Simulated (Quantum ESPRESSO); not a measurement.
# Sr2SeS (invented, CuAu-ordered zincblende type): band edges, effective masses and transport, part 2 of 6

How do electrons and holes move in Sr2SeS (invented, CuAu-ordered zincblende type)? Find the band edges, their curvature and the transport coefficients against doping.

Quantum ESPRESSO 7.5; DFT LDA, scalar-relativistic, plane waves, GBRV ultrasoft pseudopotentials.

So far, gap on the ground-state mesh (eV): step 2 (a first look on a coarse mesh) 2.38.

## 3. Relaxation

Gaps and masses hang on the geometry, which is therefore relaxed at this level first.

The input, relax.in:

```
 &control
    calculation='vc-relax',
    prefix='x',
    outdir='./tmp',
    pseudo_dir='./pseudo',
    tprnfor=.true.,
    tstress=.true.,
    forc_conv_thr=2.0d-05,
    etot_conv_thr=1.0d-07,
    nstep=40,
 /
 &system
    ibrav=0,
    nat=4,
    ntyp=3,
    ecutwfc=40.0,
    ecutrho=240.0,
    occupations='fixed',
    nbnd=18,
 /
 &electrons
    conv_thr=1.0d-11,
    mixing_beta=0.7,
    electron_maxstep=100,
 /
 &ions
 /
 &cell
    press_conv_thr=0.1,
 /
ATOMIC_SPECIES
 S      32.0600  S.upf
 Se     78.9710  Se.upf
 Sr     87.6200  Sr.upf
CELL_PARAMETERS angstrom
     4.939800000    0.000000000    0.000000000
     0.000000000    4.939800000    0.000000000
     0.000000000    0.000000000    6.985940000
ATOMIC_POSITIONS crystal
 S      0.000000000   0.000000000   0.000000000
 Se     0.500000000   0.500000000   0.500000000
 Sr     0.000000000   0.500000000   0.250000000
 Sr     0.500000000   0.000000000   0.750000000
K_POINTS automatic
 6 6 4 0 0 0
```

On the command line:

```console
OMP_NUM_THREADS=1 mpirun -n 4 pw.x -nk 4 -in relax.in > relax.out
```

The log of the run:

```text
[banner, memory and clock lines left out]
Program PWSCF v.7.5

     Message from routine setup:
     using ibrav=0 with symmetry is DISCOURAGED, use correct ibrav instead

     G-vector sticks info

     bravais-lattice index     =            0
     lattice parameter (alat)  =       9.3349  a.u.
     unit-cell volume          =    1150.3770 (a.u.)^3
     number of atoms/cell      =            4
     number of atomic types    =            3
     number of electrons       =        32.00
     number of Kohn-Sham states=           18
     kinetic-energy cutoff     =      40.0000  Ry
     charge density cutoff     =     240.0000  Ry
     scf convergence threshold =      1.0E-11
     mixing beta               =       0.7000
     number of iterations used =            8  plain     mixing
     energy convergence thresh.=      1.0E-07
     force convergence thresh. =      2.0E-05
     press convergence thresh. =      1.0E-01
     Exchange-correlation= SLA  PZ   NOGX NOGC
                           (   1   1   0   0   0   0   0)
     nstep                     =           40

     celldm(1)=   9.334869  celldm(2)=   0.000000  celldm(3)=   0.000000
     celldm(4)=   0.000000  celldm(5)=   0.000000  celldm(6)=   0.000000

     crystal axes: (cart. coord. in units of alat)
               a(1) = (   1.000000   0.000000   0.000000 )
               a(2) = (   0.000000   1.000000   0.000000 )
               a(3) = (   0.000000   0.000000   1.414215 )

     reciprocal axes: (cart. coord. in units 2 pi/alat)
               b(1) = (  1.000000  0.000000  0.000000 )
               b(2) = (  0.000000  1.000000  0.000000 )
               b(3) = (  0.000000  0.000000  0.707106 )

     PseudoPot. # 1 for S  read from file:
     ./pseudo/S.upf
     Pseudo is Ultrasoft + core correction, Zval =  6.0
     Using radial grid of  907 points,  6 beta functions with:
                l(1) =   0
                l(2) =   0
                l(3) =   1
                l(4) =   1
                l(5) =   2
                l(6) =   2
     Q(r) pseudized with  8 coefficients,  rinner =    1.300   1.300   1.300
                                                       1.300   1.300

     PseudoPot. # 2 for Se read from file:
     ./pseudo/Se.upf
     Pseudo is Ultrasoft + core correction, Zval =  6.0
     Using radial grid of  877 points,  6 beta functions with:
                l(1) =   0
                l(2) =   0
                l(3) =   1
                l(4) =   1
                l(5) =   2
                l(6) =   2
     Q(r) pseudized with  8 coefficients,  rinner =    1.300   1.300   1.300
                                                       1.300   1.300

     PseudoPot. # 3 for Sr read from file:
     ./pseudo/Sr.upf
     Pseudo is Ultrasoft + core correction, Zval = 10.0
     Using radial grid of  883 points,  6 beta functions with:
                l(1) =   0
                l(2) =   0
                l(3) =   1
                l(4) =   1
[...]
Q(r) pseudized with  6 coefficients,  rinner =    1.400   1.400   1.400
                                                       1.400   1.400

     atomic species   valence    mass     pseudopotential
     S                 6.00    32.06000     S ( 1.00)
     Se                6.00    78.97100     Se( 1.00)
     Sr               10.00    87.62000     Sr( 1.00)

      8 Sym. Ops. (no inversion) found

   Cartesian axes

     site n.     atom                  positions (alat units)
         1        S      tau(   1) = (   0.0000000   0.0000000   0.0000000  )
         2        Se     tau(   2) = (   0.5000000   0.5000000   0.7071076  )
         3        Sr     tau(   3) = (   0.0000000   0.5000000   0.3535538  )
         4        Sr     tau(   4) = (   0.5000000   0.0000000   1.0606614  )

     number of k points=    30
                       cart. coord. in units 2pi/alat
        k(    1) = (   0.0000000   0.0000000   0.0000000), wk =   0.0138889
        k(    2) = (   0.0000000   0.0000000   0.1767765), wk =   0.0277778
        k(    3) = (   0.0000000   0.0000000  -0.3535530), wk =   0.0138889
        k(    4) = (   0.0000000   0.1666667   0.0000000), wk =   0.0555556
        k(    5) = (   0.0000000   0.1666667   0.1767765), wk =   0.1111111
        k(    6) = (   0.0000000   0.1666667  -0.3535530), wk =   0.0555556
        k(    7) = (   0.0000000   0.3333333   0.0000000), wk =   0.0555556
        k(    8) = (   0.0000000   0.3333333   0.1767765), wk =   0.1111111
        k(    9) = (   0.0000000   0.3333333  -0.3535530), wk =   0.0555556
        k(   10) = (   0.0000000  -0.5000000   0.0000000), wk =   0.0277778
        k(   11) = (   0.0000000  -0.5000000   0.1767765), wk =   0.0555556
        k(   12) = (   0.0000000  -0.5000000  -0.3535530), wk =   0.0277778
        k(   13) = (   0.1666667   0.1666667   0.0000000), wk =   0.0555556
        k(   14) = (   0.1666667   0.1666667   0.1767765), wk =   0.1111111
        k(   15) = (   0.1666667   0.1666667  -0.3535530), wk =   0.0555556
        k(   16) = (   0.1666667   0.3333333   0.0000000), wk =   0.1111111
[...]
Dense  grid:    72125 G-vectors     FFT dimensions: (  48,  48,  72)

     Smooth grid:    39337 G-vectors     FFT dimensions: (  40,  40,  54)

     Check: negative core charge=   -0.000003

     Initial potential from superposition of free atoms

     starting charge      31.9458, renormalised to      32.0000

     negative rho (up, down):  1.245E-01 0.000E+00
     Starting wfcs are   34 randomized atomic wfcs

     per-process dynamical memory:    68.0 Mb

     Self-consistent Calculation

     iteration #  1     ecut=    40.00 Ry     beta= 0.70
     Davidson diagonalization with overlap
     ethr =  1.00E-02,  avg # of iterations =  2.0

     negative rho (up, down):  1.263E-01 0.000E+00

     total energy              =    -207.97732516 Ry
     estimated scf accuracy    <       0.52885994 Ry

     iteration #  2     ecut=    40.00 Ry     beta= 0.70
     Davidson diagonalization with overlap
     ethr =  1.65E-03,  avg # of iterations =  3.4

     negative rho (up, down):  1.280E-01 0.000E+00

     total energy              =    -208.13140855 Ry
     estimated scf accuracy    <       0.35657625 Ry

     iteration #  3     ecut=    40.00 Ry     beta= 0.70
     Davidson diagonalization with overlap
     ethr =  1.11E-03,  avg # of iterations =  2.0

     negative rho (up, down):  1.286E-01 0.000E+00

     total energy              =    -208.19505433 Ry
     estimated scf accuracy    <       0.00887190 Ry

     iteration #  4     ecut=    40.00 Ry     beta= 0.70
     Davidson diagonalization with overlap
[...]
k(   29) = (  -0.5259585  -0.5259585   0.1858779), wk =   0.0277778
        k(   30) = (  -0.5259585  -0.5259585  -0.3717557), wk =   0.0138889

     Dense  grid:    61997 G-vectors     FFT dimensions: (  45,  45,  64)

     Smooth grid:    33807 G-vectors     FFT dimensions: (  36,  36,  54)

     Check: negative core charge=   -0.000003

     Initial potential from superposition of free atoms

     starting charge      31.9458, renormalised to      32.0000

[...]
Starting wfcs are   34 randomized atomic wfcs

     per-process dynamical memory:    60.2 Mb

     Self-consistent Calculation

[...]
c_bands:  1 eigenvalues not converged
     c_bands:  1 eigenvalues not converged
[...]
total energy              =    -208.22891824 Ry
[...]
iteration # 10     ecut=    40.00 Ry     beta= 0.70
     Davidson diagonalization with overlap
     ethr =  4.03E-09,  avg # of iterations =  3.5

[...]
total energy              =    -208.22891843 Ry
     estimated scf accuracy    <       0.00000021 Ry

     iteration # 11     ecut=    40.00 Ry     beta= 0.70
     Davidson diagonalization with overlap
     ethr =  6.49E-10,  avg # of iterations =  4.7

[...]
total energy              =    -208.22891857 Ry
     estimated scf accuracy    <       0.00000002 Ry

     iteration # 12     ecut=    40.00 Ry     beta= 0.70
     Davidson diagonalization with overlap
     ethr =  4.81E-11,  avg # of iterations =  4.6

     negative rho (up, down):  1.322E-01 0.000E+00

     total energy              =    -208.22891858 Ry
     estimated scf accuracy    <          2.1E-09 Ry

     iteration # 13     ecut=    40.00 Ry     beta= 0.70
     Davidson diagonalization with overlap
     ethr =  6.52E-12,  avg # of iterations =  3.9

     negative rho (up, down):  1.322E-01 0.000E+00

     total energy              =    -208.22891858 Ry
     estimated scf accuracy    <          9.1E-11 Ry

     iteration # 14     ecut=    40.00 Ry     beta= 0.70
     Davidson diagonalization with overlap
     ethr =  2.86E-13,  avg # of iterations =  6.1

     negative rho (up, down):  1.322E-01 0.000E+00

     total energy              =    -208.22891858 Ry
     estimated scf accuracy    <          1.7E-11 Ry

     iteration # 15     ecut=    40.00 Ry     beta= 0.70
     Davidson diagonalization with overlap
     ethr =  1.00E-13,  avg # of iterations =  2.4

     negative rho (up, down):  1.322E-01 0.000E+00

     total energy              =    -208.22891858 Ry
     estimated scf accuracy    <          4.3E-13 Ry

     iteration # 16     ecut=    40.00 Ry     beta= 0.70
     Davidson diagonalization with overlap
     ethr =  1.00E-13,  avg # of iterations =  1.0

     negative rho (up, down):  1.322E-01 0.000E+00

     total energy              =    -208.22891858 Ry
     estimated scf accuracy    <          2.9E-13 Ry

     iteration # 17     ecut=    40.00 Ry     beta= 0.70
     Davidson diagonalization with overlap
     ethr =  1.00E-13,  avg # of iterations =  1.0

     negative rho (up, down):  1.322E-01 0.000E+00

     End of self-consistent calculation

          k = 0.0000 0.0000 0.0000 (  4185 PWs)   bands (ev):

[...]
k = 0.0000 0.0000 0.1859 (  4209 PWs)   bands (ev):

[...]
k = 0.0000 0.0000-0.3718 (  4170 PWs)   bands (ev):

[...]
k =-0.0000 0.1753 0.0000 (  4210 PWs)   bands (ev):

[...]
k =-0.0000 0.1753 0.1859 (  4218 PWs)   bands (ev):

[...]
k =-0.0000 0.1753-0.3718 (  4200 PWs)   bands (ev):

[...]
k =-0.0000 0.3506 0.0000 (  4230 PWs)   bands (ev):

[...]
k =-0.0000 0.3506 0.1859 (  4225 PWs)   bands (ev):

[...]
k =-0.0000 0.3506-0.3718 (  4208 PWs)   bands (ev):

[...]
k = 0.0000-0.5260 0.0000 (  4238 PWs)   bands (ev):

[...]
k = 0.0000-0.5260 0.1859 (  4220 PWs)   bands (ev):

[...]
k = 0.0000-0.5260-0.3718 (  4240 PWs)   bands (ev):

[...]
k = 0.1753 0.1753 0.0000 (  4223 PWs)   bands (ev):

[...]
k = 0.1753 0.1753 0.1859 (  4219 PWs)   bands (ev):

[...]
k = 0.1753 0.1753-0.3718 (  4204 PWs)   bands (ev):

[...]
k = 0.1753 0.3506 0.0000 (  4234 PWs)   bands (ev):

[...]
k = 0.1753 0.3506 0.1859 (  4227 PWs)   bands (ev):

[...]
k = 0.1753 0.3506-0.3718 (  4220 PWs)   bands (ev):

[...]
k = 0.1753-0.5260 0.0000 (  4226 PWs)   bands (ev):

[...]
k = 0.1753-0.5260 0.1859 (  4214 PWs)   bands (ev):

[...]
k = 0.1753-0.5260-0.3718 (  4236 PWs)   bands (ev):

[...]
k = 0.3506 0.3506 0.0000 (  4234 PWs)   bands (ev):

[...]
k = 0.3506 0.3506 0.1859 (  4225 PWs)   bands (ev):

[...]
6.4355   6.7793

          k = 0.3506 0.3506-0.3718 (  4234 PWs)   bands (ev):

[...]
6.7219   7.0057

          k = 0.3506-0.5260 0.0000 (  4234 PWs)   bands (ev):

[...]
6.2311   6.4428

          k = 0.3506-0.5260 0.1859 (  4240 PWs)   bands (ev):

[...]
6.3568   6.5814

          k = 0.3506-0.5260-0.3718 (  4228 PWs)   bands (ev):

   -30.2575 -30.2575 -12.5359 -12.5335 -12.4270 -12.3881 -12.3768 -12.3641
    -7.1128  -6.7375   1.9103   2.0326   2.1473   2.3416   2.6987   2.7768
     6.4945   6.7397

          k =-0.5260-0.5260 0.0000 (  4200 PWs)   bands (ev):

   -30.2570 -30.2570 -12.5689 -12.5558 -12.4023 -12.3847 -12.3847 -12.3642
    -7.0870  -6.7042   1.4863   1.4863   2.7635   2.8185   2.8185   2.8586
     6.1230   6.3019

          k =-0.5260-0.5260 0.1859 (  4256 PWs)   bands (ev):

   -30.2570 -30.2570 -12.5554 -12.5481 -12.4166 -12.3851 -12.3851 -12.3723
    -7.0864  -6.7038   1.6484   1.6484   2.6011   2.6011   2.7559   2.8554
     6.1735   6.3639

          k =-0.5260-0.5260-0.3718 (  4296 PWs)   bands (ev):

   -30.2570 -30.2570 -12.5397 -12.5383 -12.4344 -12.3855 -12.3855 -12.3813
    -7.0859  -6.7035   1.9734   1.9734   2.2221   2.2221   2.7485   2.8521
     6.2258   6.4282

     highest occupied, lowest unoccupied level (ev):     2.8832    5.4793

!    total energy              =    -208.22891858 Ry
     estimated scf accuracy    <          7.0E-14 Ry

     The total energy is the sum of the following terms:
     one-electron contribution =     -55.98442160 Ry
     hartree contribution      =      36.62842632 Ry
     xc contribution           =     -74.28588346 Ry
     ewald contribution        =    -114.58703985 Ry

     convergence has been achieved in  17 iterations

     negative rho (up, down):  1.322E-01 0.000E+00

     Forces acting on atoms (cartesian axes, Ry/au):

     atom    1 type  1   force =     0.00000000    0.00000000    0.00000000
     atom    2 type  2   force =     0.00000000    0.00000000    0.00000000
     atom    3 type  3   force =     0.00000000    0.00000000   -0.00000425
     atom    4 type  3   force =     0.00000000    0.00000000    0.00000425

     Total force =     0.000006     Total SCF correction =     0.000000

     Computing stress (Cartesian axis) and pressure

     negative rho (up, down):  1.322E-01 0.000E+00
          total   stress  (Ry/bohr**3)                   (kbar)     P=       -0.15
  -0.00000074   0.00000000   0.00000000           -0.11        0.00        0.00
   0.00000000  -0.00000074   0.00000000            0.00       -0.11        0.00
   0.00000000   0.00000000  -0.00000164            0.00        0.00       -0.24

     XML data file, charge density, pseudopotentials, collected wavefunctions
```

Wall time 3.8 min (4 MPI ranks of Arm Neoverse V1, shared host); peak memory 0.16 GiB.

Relaxation path:

```tsv
step	energy less that of the first step (eV)	largest force (eV/Å)	volume (Å³)
1	0.0000	0.4439	170.47
2	-0.0833	0.4116	167.16
3	-0.1906	0.3553	162.28
4	-0.3073	0.2513	155.15
5	-0.3645	0.0410	144.86
6	-0.3663	0.0650	146.40
7	-0.3664	0.0542	146.37
8	-0.3666	0.0377	146.40
9	-0.3668	0.0131	146.47
10	-0.3668	0.0000	146.51
11	-0.3668	0.0000	146.51
12	-0.3645	0.0001	146.51
```

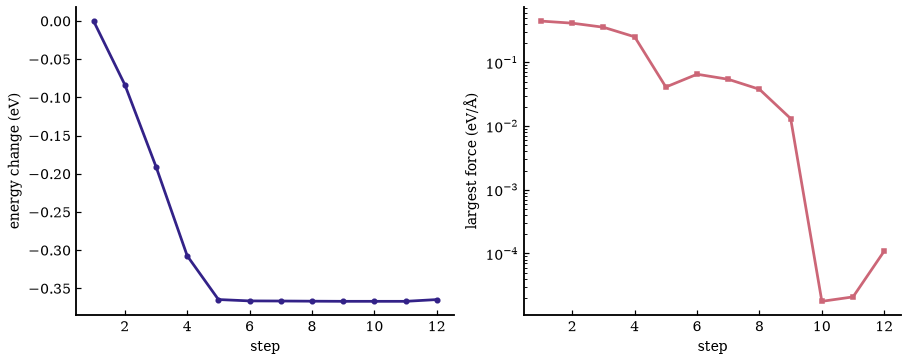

Energy and largest force along the relaxation.

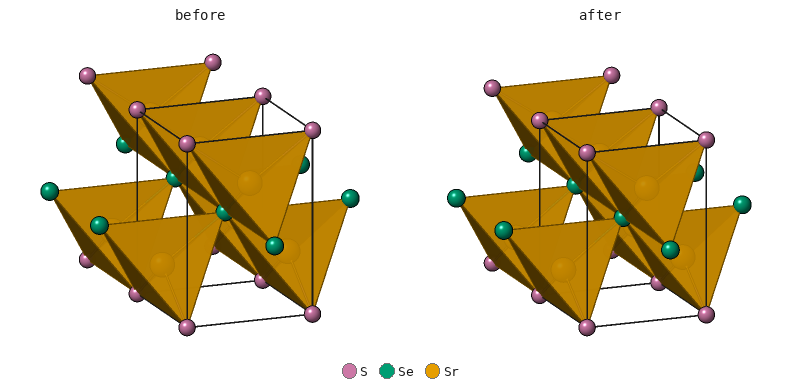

Before and after, at one scale.

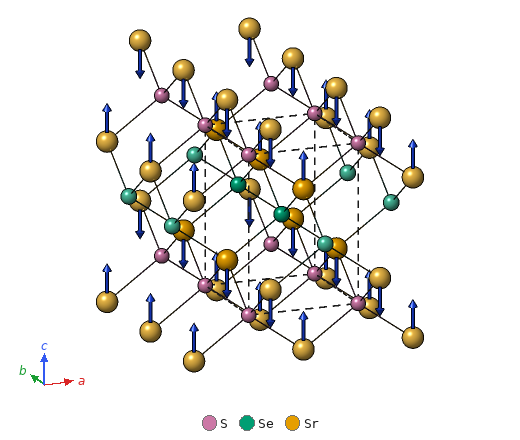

Displacements in the relaxation, exaggerated, measured against the changing cell; the longest in the cell stands for 0.08 Å. 1×2×1 cells are drawn. Some periodic images of atoms are drawn too.

```tsv
conventional cell, symmetrised	before	after	change
a (Å)	4.940	4.696	-4.9 %
b (Å)	4.940	4.696	-4.9 %
c (Å)	6.986	6.644	-4.9 %
volume (Å³/atom)	42.62	36.63	-14.1 %
```

The atoms that moved most (Å, as changes of fractional coordinates times the final cell):

```tsv
atom	dx	dy	dz	length
Sr4	0.000	0.000	0.080	0.080
Sr3	0.000	0.000	-0.080	0.080
```

Numbers from this step:

```
free energy                  : -2833.0988 eV
energy per atom              : -708.2747 eV
volume per atom              : 36.63 Å³
pressure                     : -0.01533 GPa
gap on the ground-state mesh : 2.596 eV
```

The relaxation ends with a largest force of 1.1e-4 eV/Å.

(Continued in part 3 of 6.)

[Launcher and loader lines and one remark on files are left out of these logs.]

[Logs are printed without paths, hosts, clocks, repeated set-up lines and the standing remarks that a program may print on its own settings, such as how far it seeks lower states.]

[Hosts, paths, dates, database ids (printed as entryN), source tags and the programs' standing remarks are cut or masked in the printed files.]
